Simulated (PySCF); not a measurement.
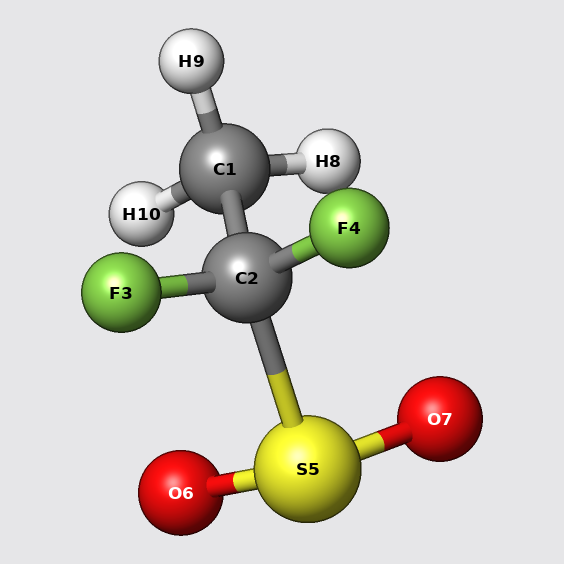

Every bond is drawn as one stick. The species has charge −1 and is a spin singlet. Computed geometry: GFN2-xTB optimisation. No frequency run is at hand to confirm it as a minimum. Computed with PBE0/pcSseg-1 (PySCF 2.14.0).

Which bond has the lowest Mayer bond order?

Answer. C2–S5, 0.67, at 1.998 Å.

List the Mayer bond orders of C1–C2, C1–H9, C1–H8, C2–F3, C2–S5, S5–O6 (one bond of each equivalent set).

```csv
bond,Mayer order,length (Å)
C1–C2,0.98,1.504
C1–H9,0.96,1.091
C1–H8,0.95,1.088
C2–F3,0.89,1.382
C2–S5,0.67,1.998
S5–O6,1.54,1.481
```

Run time: the PBE0/pcSseg-1 NMR shielding run behind this (10 atoms in its input) needed 20 s (wall time) on one thread of Arm Neoverse V1, with a peak memory of 0.69 GiB. The host was shared with other jobs, which can slow a run.
